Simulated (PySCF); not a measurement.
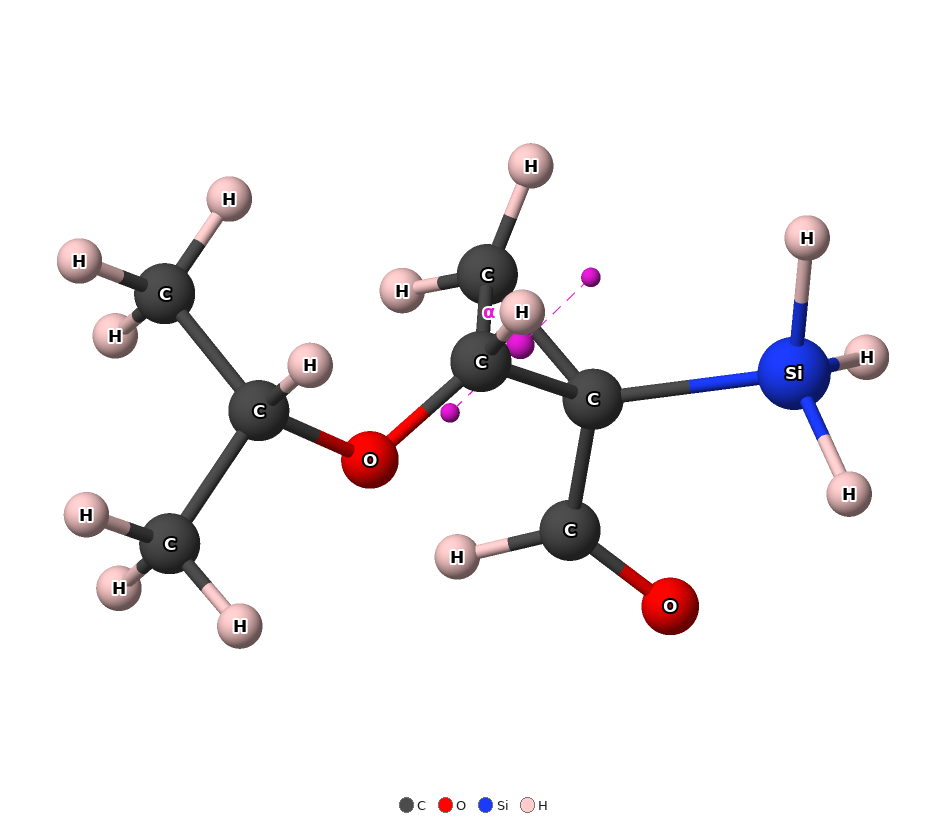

The small points mark where nucleus-independent chemical shifts (NICS) were computed: at the centre of each lettered ring and 1 Å above and below it. Computed geometry: GFN2-xTB optimisation. No frequency run is at hand to confirm it as a minimum. Properties computed with GIAO PBE0/pcSseg-1 NMR shielding, non-relativistic, gas phase (PySCF 2.14.0).

Give NICS(0), NICS(1) and the out-of-plane component NICS(1)zz for each ring (means of the two sides).

| ring | members | NICS(0) | NICS(1) | NICS(1)zz |
| --- | --- | --- | --- | --- |
| α | C3 | −38.4 | −7.3 | −20.2 |

Values in ppm.

The geometry is semi-empirical. Around Si such bond lengths and angles can be off by a tenth of an ångström or more and by several degrees, and values that hang on the shape move with them.

The PBE0/pcSseg-1 NMR shielding run behind this (24 atoms in its input) took 66 s of wall time on one thread of Arm Neoverse V2, with a peak memory of 1.2 GiB. The host was shared, so the time is rough.
